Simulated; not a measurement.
# Pb/ZrS2/Y: predicting the current at a higher bias

Set-up. Plane waves with PAW datasets, PBE. The lower electrode is Pb (fcc 111), the upper Y (hcp 0001) and the barrier 6 atomic planes of ZrS2 (1T layers), 14.3 Å between the electrodes' last planes; the interfaces come from a short slab relaxed first (with D3(BJ) where the barrier is layered). Density and potential are solved under bias with the ions held; a positive bias raises the lower lead's Fermi level. The zero-bias conductance is G₀ = 7.35e13 S/m². The mesh check is the change of the current on every other mesh point.

The runs shown:

```
V (V)  J (ampere/m²)  J / G₀V  mesh check (%)  lead misfit (meV)
−0.30       −2.63e13   1.1918              27                 23
+0.30        1.05e13   0.4753               9                 19
```

Q: Write J = G₀V (1 + aV + bV²), the first terms of a series in the bias, fix a and b from the two rows, and predict J at +1.5 V.

A: The odd part gives a = (0.4753 − 1.1918) / (2 × 0.3) = −1.194 V⁻¹, and the even part b = ((0.4753 + 1.1918) / 2 − 1) / 0.3² = −1.849 V⁻². At 1.5 V the bracket is 1 + (−1.791) + (−4.161) = −4.952, so J = −5.46e14 ampere/m².

**The withheld run.** The run gave 2.37e13 ampere/m² (J / G₀V = 0.214), with a mesh check of 7 %. The series gives a current of the wrong sign, so it fails outright. The even part b rests on a departure from 1 smaller than the two mesh checks could make it, so its size and sign weren't secure. Whether higher terms of the series or mesh errors of the fitted rows make the miss wasn't traced.

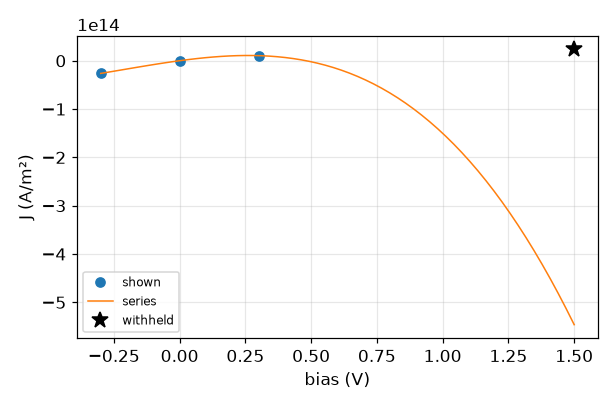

Series and withheld point.

**Limits.** The interfaces are ideal, one cell wide, strained to a common net and relaxed from one registry with their symmetry kept. No spin-orbit coupling, phonons, disorder or image charges enter. The rows shown are chosen by tests on error estimates (under 100 to 120 %), lead steps (under 150 meV, though the program warns over 25), intact interfaces and, for fits, a steady trend in the rows shown; the data set holds 87 series of this kind, and not all pass.

Measured cost of this study's runs, whether or not they are used above (PBE+D3(BJ), cutoff 420 eV), all on 8 threads of Arm Neoverse V2, shared host:

| run | formula | atoms | k-mesh | wall time |
| --- | --- | --- | --- | --- |
| cell relaxation | Pb | 3 | 12×12×4 | 5.2 s |
| cell relaxation | Y | 2 | 12×12×5 | 1.7 s |
| relaxation of atoms | Y2ZrPb2S2 | 14 | 8×8×1 | 36 s |

[Logs are printed without paths, hosts, clocks, repeated set-up lines and the standing remarks that a program may print on its own settings, such as how far it seeks lower states.]
